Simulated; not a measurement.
**ZnBr2 (model cell, started as fluorite): phonons and vibrational spectra**

Aim: the phonons of ZnBr2 (model cell, started as fluorite) at a cell relaxed beforehand at this level. After the zone centre comes a 4×4×4 q mesh on a 12×12×12 k mesh.

Calculated with an electronic-structure code; DFT PBE, scalar-relativistic, plane waves, PAW.

The structure was built from a prototype and need not be the compound's stable phase.

## 1. Set-up

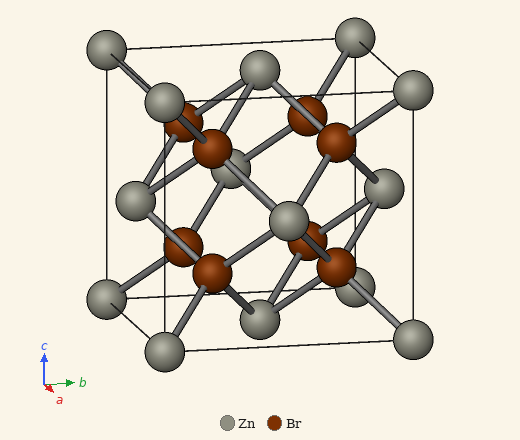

The starting structure, seen slightly off an axis (zinc grey, bromine brown). This picture shows the conventional cell, with its axes. Some periodic images of atoms are drawn too.

## 2. Linear response at the zone centre

The cell comes from relaxations at this level that are not shown. The zone centre comes first: it holds the modes that light can see, as far as symmetry allows. No field response is asked, since the mesh shows no gap.

input.yaml

```yaml
crystal:
  lattice:
    - [0.0, 3.3795944812, 3.3795944812]
    - [3.3795944812, 0.0, 3.3795944812]
    - [3.3795944812, 3.3795944812, 0.0]
  atoms:
    - { symbol: Zn, position: [0.0, 0.0, 0.0] }
    - { symbol: Br, position: [0.25, 0.25, 0.25] }
    - { symbol: Br, position: [0.75, 0.75, 0.75] }
kpoints:
  mp_grid: { grid: [12, 12, 12] }
hamiltonian:
  xc: pbe
scf:
  occupations: { method: methfessel_paxton, width: 0.15 }
output:
  eigenvalues: true
phonons:
  method: dfpt
```

The run is started by

```bash
$ dft run input.yaml --threads 4 --pin off --max-ram 7168MiB --backend cpu --events-out ev --progress --plain --runs-dir out
```

Numbers of over 12 decimals in the logs are rounded to 6 here.

Log:

```text
zone centre: on kpoints.mp_grid the ground state, and the responses unless they are solved on pairs of k-points, stand on 163 of the mesh's 1728 k-points, reduced under 8 symmetry operations, with k and −k counted as one. Each operation leaves every solved displacement unchanged or reverses it
Engine: dft, aarch64-unknown-linux-gnu
Pseudopotentials: kind: paw
Pseudopotential: Zn, paw, valence charge 12, recommended cutoff 420 eV (normal), Zn.paw
Pseudopotential: Br, paw, valence charge 7, recommended cutoff 420 eV (normal), Br.paw
Functional definition: PBE
  parameter kappa = 0.804
  parameter beta = 0.066725
  exchange = pbe_x(kappa = kappa, mu = beta*pi^2/3)
  correlation = pbe_c(beta = beta)
Crystal: 3 atoms, lattice volume = 77.201 Å³
Basis set: ecut = 420 eV, 1459 PW (Γ), exchange–correlation on 64×64×64 points (8 copies of the dense FFT grid, shifted against one another)
Bands: 17, of which v1, the nominal top of the filled ones, is band 13 counted from 1 (12 counted from 0)
Symmetry: 48 space group operations
k-points: 163 of 1728 (irreducible under 8 space group operations, time reversal used)
Non-local potential: Zn, projectors of the file, l = 0: 2, l = 1: 2, l = 2: 3, l = 3: 1
Non-local potential: Br, projectors of the file, l = 0: 2, l = 1: 2, l = 2: 2
PAW form: soft (Blöchl's): semilocal exchange-correlation on the pseudo side does not see the compensation charge
PAW one-centre angular grid: Zn, 590 points (default); XC on 64 Gauss nodes
PAW one-centre angular grid: Br, 110 points (default); XC on 64 Gauss nodes
Initial density: superposition of atomic densities (neutral atoms: chi_scale 0, normalization atom), corrected by the library's trained network
Initial wavefunctions: pseudopotential atomic-orbital guess
Functional: x = pbe(κ = 0.804, μ = 0.219515), c = pbe(β = 0.066725)
SCF iter   1: F=—  HF=-8886.328439 eV  |F-HF|=—  |Δ(HF+E_count)|=         —  Δρ=2.68e-3  dr2=4.49e-3  ethr=1.77e-3  ⟨swp⟩=5.7  Hψ=14422  notcnv=0
preconditioner: auto → none  [insulator: Δε(μ)=0.154 eV  Ē_g=10.843 eV  σ=0.150 eV  W_gap=0.64  n_scr=14 (ndim 8)  ℏωp=21.5 eV  f_vac=0.061  D(μ)=0.24/eV (n_scr^D=0)  ε∞_Penn≈4.9]
SCF iter   2: F=—  HF=-8886.327165 eV  |F-HF|=—  |Δ(HF+E_count)|=   1.27e-3  S|Δr|=    0.00e0  Δρ=5.93e-4  dr2=3.73e-4  ethr=1.73e-5  ⟨swp⟩=2.2  Hψ=6389  notcnv=0
SCF iter   3: F=—  HF=-8886.327062 eV  |F-HF|=—  |Δ(HF+E_count)|=   1.03e-4  S|Δr|=    0.00e0  Δρ=2.77e-4  dr2=5.18e-5  ethr=1.43e-6  ⟨swp⟩=2.6  Hψ=5311  notcnv=0
SCF iter   4: F=—  HF=-8886.327136 eV  |F-HF|=—  |Δ(HF+E_count)|=   7.38e-5  S|Δr|=    0.00e0  Δρ=1.67e-4  dr2=3.39e-5  ethr=1.99e-7  ⟨swp⟩=2.0  Hψ=4592  notcnv=0
SCF iter   5: F=—  HF=-8886.327125 eV  |F-HF|=—  |Δ(HF+E_count)|=   1.13e-5  S|Δr|=    0.00e0  Δρ=5.24e-5  dr2=2.42e-6  ethr=1.30e-7  ⟨swp⟩=2.7  Hψ=4502  notcnv=0
SCF iter   6: F=—  HF=-8886.327126 eV  |F-HF|=—  |Δ(HF+E_count)|=   1.31e-6  S|Δr|=    0.00e0  Δρ=1.20e-5  dr2=2.14e-7  ethr=9.32e-9  ⟨swp⟩=2.3  Hψ=4786  notcnv=0
SCF iter   7: F=—  HF=-8886.327126 eV  |F-HF|=—  |Δ(HF+E_count)|=   1.06e-8  S|Δr|=    0.00e0  Δρ=6.87e-6  dr2=6.00e-8  ethr=8.22e-10  ⟨swp⟩=2.7  Hψ=4318  notcnv=0
SCF iter   8: F=—  HF=-8886.327126 eV  |F-HF|=—  |Δ(HF+E_count)|=   1.56e-8  S|Δr|=    0.00e0  Δρ=1.20e-6  dr2=1.70e-9  ethr=2.31e-10  ⟨swp⟩=2.8  Hψ=4877  notcnv=0
SCF iter   9: F=—  HF=-8886.327126 eV  |F-HF|=—  |Δ(HF+E_count)|=  5.18e-10  S|Δr|=    0.00e0  Δρ=1.67e-7  dr2=3.31e-11  ethr=6.53e-12  ⟨swp⟩=2.6  Hψ=4945  notcnv=0
SCF iter  10: F=-8886.327126 eV  HF=-8886.327126 eV  |F-HF|=7.28e-12  |Δ(HF+E_count)|=  1.64e-11  S|Δr|=    0.00e0  Δρ=5.19e-9  dr2=2.68e-14  ethr=1.00e-12  ⟨swp⟩=6.4  Hψ=14047  notcnv=0
SCF 1 converged in 10 iterations: F = -8886.327126 eV  dr2 = 2.68e-14
  greatest PAW one-centre occupation: 0.989 electrons in one spin orbital (limit 2), on the Zn atom at site 0 (counted from 0), in its partial waves of l = 2
DFPT response loops at Γ: preconditioner auto → Kerker (q_TF=auto, 2.276 Å⁻¹) (partly filled bands, converged f_vac=0.063); β = 1.00, the filter's whole step (`scf.mixing.beta` (0.50) is not read by the response loops under this deck's `scf.mixing.preconditioner`; to damp them name `kerker` or `kerker_dos`, under which they read `scf.mixing.beta`, and type it under 1.00, their step now; both keys bind the ground state too); Broyden in place of MSR1
SCF converged after 10 iterations
Stability not checked: this state was not tested for a lower state beside it, because cold or Methfessel-Paxton smearing, or corrected tetrahedra, fill the levels in a way that the test cannot read (fill_not_monotonic; see scf.lower_state_search)
Free energy (F): -8886.327126 eV
Harris-Foulkes:  -8886.327126 eV  (|F-HF|=7.28e-12)
Internal energy: -8886.329166 eV  (E = F + TS)
E sigma→0 (E₀):  -8886.327636 eV
Entropy (-TS):   0.002040 eV (0.680 meV/atom)
Fermi energy:    4.538012 eV
Step filling:    the computed levels leave a gap of 0.0000 eV = 0.0 smearing widths at the electron count; against every level under it full and every level over it empty, smearing changes F+E_penalty+E_count by +0.791 meV and its σ→0 estimate by +0.281 meV
--- Per-component energies (eV) ---
  E_band       = -34.614659
  E_kinetic    = 395.634556
  E_local      = -2434.370275  (includes V_loc(G=0)·N_el)
  E_nonlocal   = 760.681983
  E_hartree    = 964.544798
  E_xc         = -662.481503
  E_vxc        = -254.369739  (∫ρ·V_xc dr)
  E_paw        = -6327.698831  (= ΣΔE_a)
  E_vpaw       = -431.280370  (= ΣTr[D̂ρ^β])
  E_aug_tail   = -0.000411  (compensation charges beyond the density's cutoff)
  E_ewald      = -1582.639484
  E_smearing   = 0.002040  (= −TS)
  E_closure    = 0.000000  (closes the sum)
  Σ components = -8886.327126   (vs F -8886.327126, Δ=0.00e0)
--- Band table (eV; the first three rows and the last of 163) ---
  k-point 0: bands = [... 9 lower, 1.8792, 3.4241, 3.4241, 3.4241, 4.0783, 8.7182, 8.7182, 8.7182]
  k-point 1: bands = [... 9 lower, 1.8765, 2.9364, 3.3690, 3.3690, 4.6535, 8.7646, 8.8171, 8.8171]
  k-point 2: bands = [... 9 lower, 1.8730, 2.4386, 3.2188, 3.2188, 5.4155, 8.9890, 9.1043, 9.1043]
  k-point 162: bands = [... 9 lower, 2.0945, 2.0945, 4.3309, 4.3703, 6.2067, 10.3599, 11.0918, 11.0918]
--- Phonons (Γ-DFPT): 2 representative perturbations + reference, on 163 of 1728 k-points (Σ response iterations 7) ---
  k mesh reduced under 8 symmetry operations, with k and −k counted as one. Each operation leaves every solved displacement unchanged or reverses it
  ASR residual: 2.056e-5 → 0.000e0 eV/Å²; symmetrization residual: 9.956e-7 eV/Å²
  ASR residual per site (eV/Å²): 1.01e-5 2.06e-5 2.06e-5
  Γ frequencies (cm⁻¹): -76.51 -76.51 -76.51 0.00 0.00 0.00 112.21 112.21 112.21
  non-analytic LO–TO correction: not included (Born effective charges unavailable; polar crystals: no LO–TO splitting at Γ)
```

It took 18 s on 4 threads of Arm Neoverse V2, shared host; peak memory 0.9 GiB; 66 s of CPU time.

Numbers from this step:

- volume per atom: 25.73 Å³
- gap on the k-mesh: 0 eV
- sum-rule residual before enforcement: 2.06e-5 eV/Å²
- point group: m-3m
- highest optical mode at the zone centre (no LO-TO term): 112.2 cm⁻¹
- lowest optical zone-centre mode: -76.51 cm⁻¹

Patterns of degenerate modes are one choice out of their space. Modes at Γ, with each element's share of the kinetic energy (negative means imaginary):

| mode | frequency (cm⁻¹) | symmetry | Zn % | Br % |
| --- | --- | --- | --- | --- |
| 1 | -76.5 | T1u | 71 | 29 |
| 2 | -76.5 | T1u | 71 | 29 |
| 3 | -76.5 | T1u | 71 | 29 |
| 4 | 0.0 | acoustic | 29 | 71 |
| 5 | 0.0 | acoustic | 29 | 71 |
| 6 | 0.0 | acoustic | 29 | 71 |
| 7 | 112.2 | T2g | 0 | 100 |
| 8 | 112.2 | T2g | 0 | 100 |
| 9 | 112.2 | T2g | 0 | 100 |

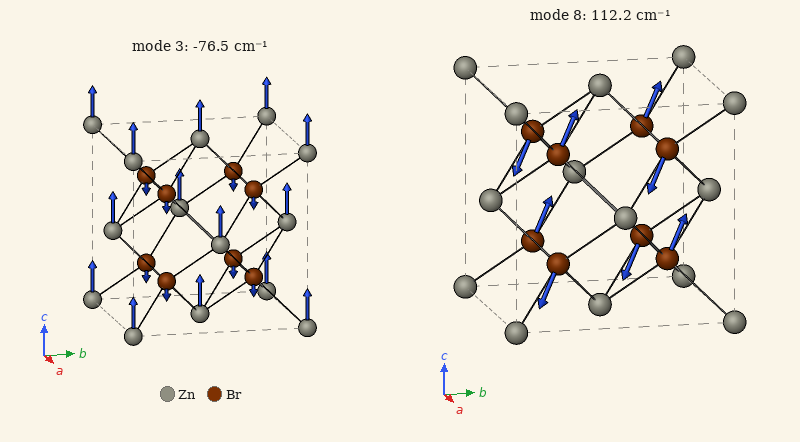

Displacement patterns of modes 3 and 8 at Γ; arrows are exaggerated. Some periodic images of atoms are drawn too.

Before it was imposed, the acoustic sum rule was missed by 2.1e-5 eV/Å². Small misses are needed for a sound result but don't prove that mesh and cutoff are converged. The lowest optical mode is imaginary, 76.5i cm⁻¹, so the energy falls along it.

## 3. Response at finite wavevector

Stability and thermal properties need the whole zone. Linear response on a 4×4×4 q mesh gives force constants as far as a supercell of that size would.

input.yaml: that of step 2 with these lines changed.

```diff
@@ -19 +19,8 @@
   method: dfpt
+  qmesh: [4, 4, 4]
+  temperatures: { t_max: 1000, t_step: 50 }
+  qpath:
+    path:
+      - [[0.0, 0.0, 0.0], [0.5, 0.0, 0.5], [0.625, 0.25, 0.625]]
+      - [[0.375, 0.375, 0.75], [0.0, 0.0, 0.0], [0.5, 0.5, 0.5], [0.5, 0.25, 0.75], [0.5, 0.0, 0.5]]
+    npoints: 10
```

Log:

```text
Warning: phonons: the dynamical matrix that this run interpolates holds no multipole term above the dipole-dipole one, and a site of this crystal is no centre of inversion, so its interpolated transverse optical and acoustic branches and sound speeds can stay off near Gamma, and the density of states and the thermodynamics with them. What a run solves at a wave vector of phonons.qpoints, Gamma apart, where the deck admits one, is free of this, and under fd what a larger phonons.supercell samples
[...]
Crystal: 3 atoms, lattice volume = 77.201 Å³
Basis set: ecut = 420 eV, 1459 PW (Γ), exchange–correlation on 64×64×64 points (8 copies of the dense FFT grid, shifted against one another)
Bands: 17, of which v1, the nominal top of the filled ones, is band 13 counted from 1 (12 counted from 0)
Symmetry: 48 space group operations
k-points: 72 of 1728
[...]
SCF iter   1: F=—  HF=-8886.328474 eV  |F-HF|=—  |Δ(HF+E_count)|=         —  Δρ=2.70e-3  dr2=4.55e-3  ethr=1.77e-3  ⟨swp⟩=5.6  Hψ=6353  notcnv=0
[...]
SCF iter  10: F=-8886.327126 eV  HF=-8886.327126 eV  |F-HF|=0.00e0  |Δ(HF+E_count)|=  1.27e-11  S|Δr|=    0.00e0  Δρ=4.85e-9  dr2=2.11e-14  ethr=1.00e-12  ⟨swp⟩=6.3  Hψ=6199  notcnv=0
SCF 1 converged in 10 iterations: F = -8886.327126 eV  dr2 = 2.11e-14
[...]
iter 1 solved again at ethr=2.07e-6 eV; its pass at ethr=3.10e-3 eV (dr2=5.38e-4 eV) is discarded
SCF iter   1: F=—  HF=-8886.327126 eV  |F-HF|=—  |Δ(HF+E_count)|=         —  Δρ=2.90e-6  dr2=2.17e-9  ethr=2.07e-6  ⟨swp⟩=3.2  Hψ=9757  notcnv=0
eigensolver tolerance schedule: the retry pair's looser diagonalisation over-reported the residual by 247718.37 of it (diagonalisation noise at an unbounded share of the residual, at the tolerance the schedule requests for it); recorded, not acted on — ethr = c·dr2/N_el stays at c = 1.0e-1
[...]
SCF iter   2: F=—  HF=-8886.327126 eV  |F-HF|=—  |Δ(HF+E_count)|=   1.50e-7  S|Δr|=    0.00e0  Δρ=2.89e-6  dr2=3.32e-9  ethr=8.36e-12  ⟨swp⟩=4.6  Hψ=4220  notcnv=0
[...]
SCF iter   8: F=-8886.327126 eV  HF=-8886.327126 eV  |F-HF|=0.00e0  |Δ(HF+E_count)|=  3.64e-12  S|Δr|=    0.00e0  Δρ=8.44e-8  dr2=1.87e-12  ethr=1.00e-12  ⟨swp⟩=2.6  Hψ=2428  notcnv=0
SCF 2 converged in 8 iterations: F = -8886.327126 eV  dr2 = 1.87e-12
phonons: the bands overlap, so this run is a metal and interpolates without the dipole-dipole term. If the crystal is really an insulator or semiconductor, its LO-TO splitting is missing
NSCF: frozen V_eff on 72 k-points
[...]
DFPT response loops at q = (0, 0, 0) (fractional): preconditioner auto → Kerker (q_TF=auto, 2.276 Å⁻¹) (partly filled bands, converged f_vac=0.063); β = 1.00, the filter's whole step (`scf.mixing.beta` (0.50) is not read by the response loops under this deck's `scf.mixing.preconditioner`; to damp them name `kerker` or `kerker_dos`, under which they read `scf.mixing.beta`, and type it under 1.00, their step now; both keys bind the ground state too); Broyden in place of MSR1
[...]
SCF converged after 10 iterations
[...]
Free energy (F): -8886.327126 eV
[...]
Internal energy: -8886.329166 eV  (E = F + TS)
E sigma→0 (E₀):  -8886.327636 eV
Entropy (-TS):   0.002040 eV (0.680 meV/atom)
Fermi energy:    4.538012 eV
[...]
--- Band table (eV; the first three rows and the last of 72) ---
  k-point 0: bands = [... 9 lower, 1.8792, 3.4241, 3.4241, 3.4241, 4.0783, 8.7182, 8.7182, 8.7182]
  k-point 1: bands = [... 9 lower, 1.8765, 2.9364, 3.3690, 3.3690, 4.6535, 8.7646, 8.8171, 8.8171]
  k-point 2: bands = [... 9 lower, 1.8730, 2.4386, 3.2188, 3.2188, 5.4155, 8.9890, 9.1043, 9.1043]
  k-point 71: bands = [... 9 lower, 2.0945, 2.0945, 4.3309, 4.3703, 6.2067, 10.3599, 11.0918, 11.0918]
--- Phonons (Γ-DFPT): 2 representative perturbations + reference (Σ response iterations 7) ---
  ASR residual: 1.969e-5 → 0.000e0 eV/Å²; symmetrization residual: 9.958e-7 eV/Å²
  ASR residual per site (eV/Å²): 9.95e-6 1.97e-5 1.97e-5
  Γ frequencies (cm⁻¹): -76.51 -76.51 -76.51 0.00 0.00 0.00 112.21 112.21 112.21
--- Phonons (arbitrary-q DFPT): 8 irreducible q on the 4×4×4 mesh ---
  q = [0.0000, 0.0000, 0.0000] (star 1, of the zone-centre solve; hermiticity 9.49e-7, symmetrization 5.50e-12): -76.51 -76.51 -76.51 -0.00 0.00 0.00 112.21 112.21 112.21
  q = [0.0000, 0.0000, 0.2500] (star 8, 2 solved perturbations on 936 of 1728 k-point pairs; hermiticity 7.46e-7, symmetrization 1.35e-7): -77.67 -77.67 -30.36 51.27 51.27 107.03 109.11 109.11 124.42
[...]
q = [0.0000, 0.2500, 0.2500] (star 6, 4 solved perturbations in 1608 linear systems a pass and spin channel, the states on 510 of 1728 k-point pairs; hermiticity 1.67e-6, symmetrization 2.30e-8): -88.83 -88.83 -59.88 -59.88 -33.30 97.16 130.69 132.18 132.18
[...]
sum rule: each row above includes the acoustic sum rule's correction from the zone centre's row sums; it moved no ω² by more than (0.26 cm⁻¹)²
  mesh force constants: q→R imaginary residual 2.03e-17; ASR residual 1.969e-5 → 0.000e0 eV/Å²; symmetrization residual 1.776e-15 eV/Å²
  interpolated dispersion: 62 rows × 9 modes
  density of states and harmonic sums: on the 16×16×16 q-mesh, interpolated from the force constants of a 4×4×4 supercell (no non-analytic term)
  largest difference from the sums on the solved wave vectors: F 2.55e-2 eV, S 2.97e-5 and C_V 5.79e-6 eV/K
  zero-point energy: 0.032463 eV/cell   skipped modes (ω ≤ 0): 608, of them read as no rigid motion or as one in doubt: 605 (4.216e0 modes/cell left out, lowest -145.49 cm⁻¹)   left out of the sums: 4.69e-1 of the cell's modes: C_V's classical limit lies that fraction below 3 k_B per atom; for a crystal, a wire or a layer, F and S can be off by more, and a phonons.interpolated_qmesh denser along its periods is the remedy for the sampling
```

Run time: 9.3 min. Hardware: 4 threads; peak memory 4 GiB.

This step gave:

```yaml
sum_rule_residual_before_enforcement: 1.97e-5 eV/Å²
lowest_frequency_on_the_path: -145.5 cm⁻¹
highest_frequency_on_the_path_or_at_a_solved_wavevector: 160.9 cm⁻¹
lowest_mode_on_the_q_mesh_acoustic_modes_at_gamma_apart: -145.5 cm⁻¹
```

Frequencies (cm⁻¹) solved at each irreducible wavevector; negative means imaginary. Frequencies by wavevector, by row:

| q in reciprocal lattice units | star | mode 1 | mode 2 | mode 3 | mode 4 | mode 5 | mode 6 | mode 7 | mode 8 | mode 9 |
| --- | --- | --- | --- | --- | --- | --- | --- | --- | --- | --- |
| 0 0 0 | 1 | -76.5 | -76.5 | -76.5 | 0 | 0 | 0 | 112.2 | 112.2 | 112.2 |
| 0 0 0.25 | 8 | -77.7 | -77.7 | -30.4 | 51.3 | 51.3 | 107 | 109.1 | 109.1 | 124.4 |
| 0 0 -0.5 | 4 | -81.2 | -81.2 | -47.8 | 85.3 | 85.3 | 96.5 | 96.5 | 103.5 | 120.1 |
| 0 0.25 0.25 | 6 | -88.8 | -88.8 | -59.9 | -59.9 | -33.3 | 97.2 | 130.7 | 132.2 | 132.2 |
| 0 0.25 -0.5 | 24 | -105.2 | -84 | -82.9 | -58 | -53.4 | 94.4 | 132.1 | 134.5 | 147.8 |
| 0 0.25 -0.25 | 12 | -101.1 | -76.8 | -76.6 | 33.7 | 57.9 | 86.5 | 108.1 | 122.1 | 145.5 |
| 0 -0.5 -0.5 | 3 | -145.5 | -104.3 | -104.3 | -81 | -81 | 124.8 | 144.4 | 144.4 | 160.9 |
| 0.25 -0.5 -0.25 | 6 | -127.3 | -119.7 | -79.1 | -43.4 | -43.4 | 103.1 | 103.1 | 152.9 | 155.2 |

Interpolated from a 4×4×4 q mesh. Phonon branches along the path, in cm⁻¹:

| point | branch 1 | branch 2 | branch 3 | branch 4 | branch 5 | branch 6 | branch 7 | branch 8 | branch 9 |
| --- | --- | --- | --- | --- | --- | --- | --- | --- | --- |
| Γ | -76 | -76 | -76 | 0 | 0 | 0 | 112 | 112 | 112 |
| X | -146 | -104 | -104 | -81 | -81 | 125 | 144 | 144 | 161 |
| U | -131 | -89 | -78 | -75 | -62 | 95 | 135 | 137 | 158 |
| jump to K | -131 | -89 | -78 | -75 | -62 | 95 | 135 | 137 | 158 |
| Γ | -76 | -76 | -76 | 0 | 0 | 0 | 112 | 112 | 112 |
| L | -81 | -81 | -48 | 85 | 85 | 96 | 96 | 104 | 120 |
| W | -127 | -120 | -79 | -43 | -43 | 103 | 103 | 153 | 155 |
| X | -146 | -104 | -104 | -81 | -81 | 125 | 144 | 144 | 161 |

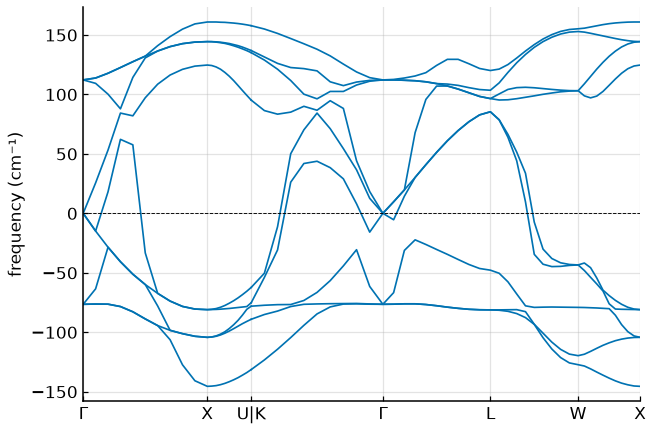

Phonon branches along the path.

The phonon density of states has structure finer than the step of the table below, so its rows give means over 20 cm⁻¹, whole bins alone (the curve runs from -148 to 162 cm⁻¹). Peaks (cm⁻¹: height): -77.5: 0.163, 92.5: 0.0641, 142.5: 0.0706.

Tetrahedra on a 16×16×16 mesh, mean over bins of 5 cm-1. Interpolated from a 4×4×4 q mesh. The phonon density of states by wavenumber; means over each step:

| wavenumber (cm⁻¹) | phonon density of states (1/cm⁻¹/cell) |
| --- | --- |
| -120 | 0.0137 |
| -100 | 0.0355 |
| -80 | 0.0884 |
| -60 | 0.0310 |
| -40 | 0.0244 |
| -20 | 0.00946 |
| 0 | 0.00722 |
| 20 | 0.00821 |
| 40 | 0.0119 |
| 60 | 0.0111 |
| 80 | 0.0179 |
| 100 | 0.0516 |
| 120 | 0.0553 |
| 140 | 0.0636 |

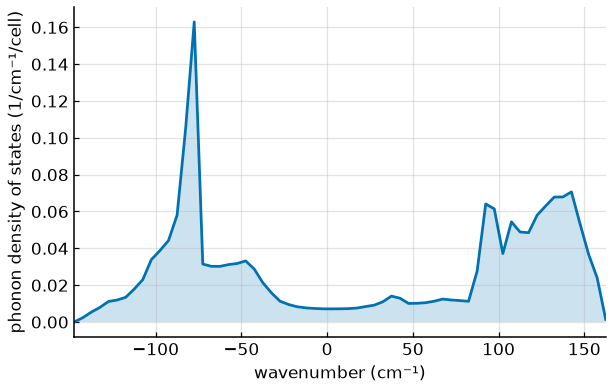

Phonon density of states, plotted against wavenumber.

[end of part 1 of 2]

[Logs are printed without paths, hosts, clocks, repeated set-up lines and the standing remarks that a program may print on its own settings, such as how far it seeks lower states.]

[Hosts, paths, dates, database ids (printed as entryN), source tags and the programs' standing remarks are cut or masked in the printed files.]
